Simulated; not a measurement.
C4H2F8 (SMILES FC(F)C(F)(F)C(F)C(F)(F)F)

```csv
atom,x (Å),y (Å),z (Å)
F,-0.3020,-0.2353,2.1972
C,0.1028,0.8208,1.4599
F,-0.2463,1.9473,2.0969
C,-0.6180,0.7840,0.1027
F,-0.1134,1.7742,-0.6567
F,-1.9235,1.0404,0.3067
C,-0.5468,-0.5553,-0.6417
F,-1.2639,-0.4336,-1.7910
C,0.8550,-1.0365,-1.0181
F,1.4973,-0.1806,-1.8010
F,0.7683,-2.1997,-1.6544
F,1.5883,-1.2243,0.0874
H,1.1887,0.7924,1.3480
H,-0.9992,-1.3228,-0.0072
```

Geometry: PBE0-D4/def2-TZVP.

Computed with an electronic-structure code, RKS PBE0-D4/def2-TZVPP.

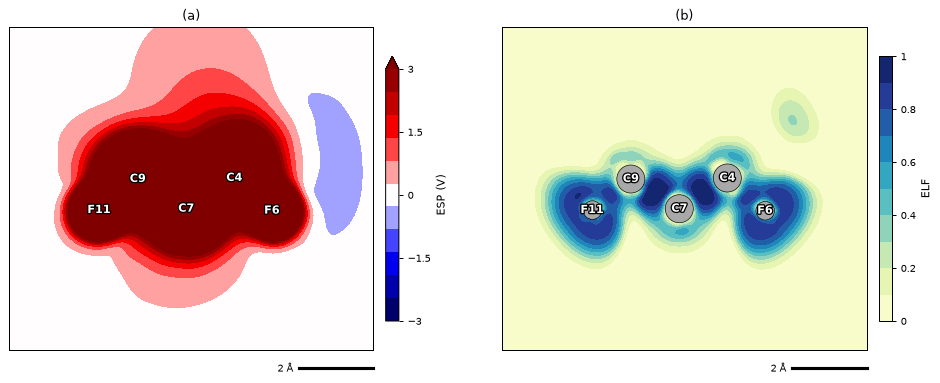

Figure 1. (a) molecular electrostatic potential; (b) ELF on the plane of atoms C4, C7 and C9. Grey discs cover the atomic cores in the ELF map.

Question: Read the bonding off the picture.

Answer: Atoms in the plane: C and F.
C–F (1.35 Å): the ELF peaks at about 0.85 between the atoms: a shared but strongly polarised pair.
C–C (1.53 Å): the ELF peaks at about 1 between the atoms; localised, covalent bonding.
The ELF also peaks beside F11 and F6, away from the bonds: lone-pair regions.
In this plane, outside the dense part of the molecule, the potential is most negative (−0.4 V) near F6.

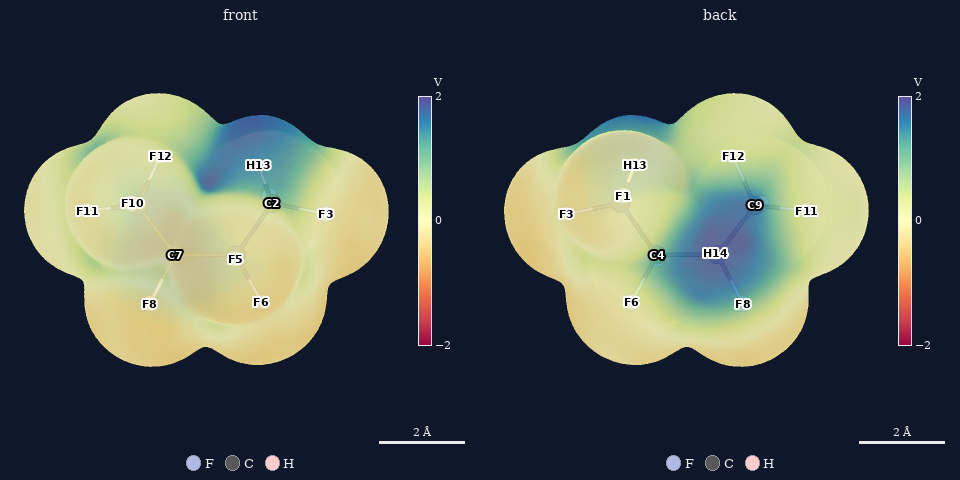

Figure 2. The molecular electrostatic potential painted on the density surface at 0.002 e/bohr³, seen from the front and from behind; red is negative and blue positive.

Question: Where is the surface potential most negative and most positive?

Answer: The most negative region (about −0.4 V) lies over F3, F5, F6 and F8, the most positive (about +1.9 V) over the C and H atoms.

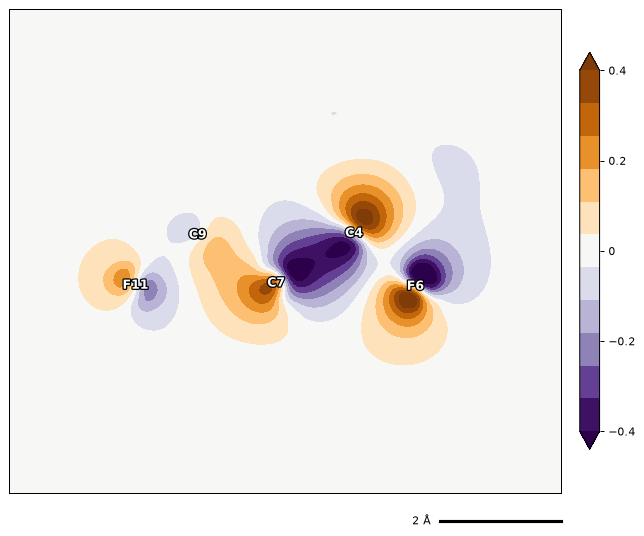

Figure 3. The HOMO on the plane of atoms C4, C7 and C9 (values in Å⁻³ᐟ²; the overall sign is arbitrary).

Question: Describe this orbital and give its energy.

Answer: Its weight (Hirshfeld) is mainly on C4 (about 15 %), C2 (about 15 %), F3 (about 10 %), F5 (about 10 %), F1 (about 10 %) and F6 (about 10 %). Its energy is −10.18 eV.

Time and hardware: the PBE0-D4/def2-TZVPP single point behind this (14 atoms in its input) took 3.3 s of wall time on one NVIDIA H100 GPU, with 4 threads of AMD EPYC 7R13. Command: `dft run in.yaml --threads 4 --pin off --events-out ev --progress --plain --max-ram 46080MiB --backend cuda --devices 0, --max-vram 37GiB`. The host and GPU were shared, and the program was a development build.
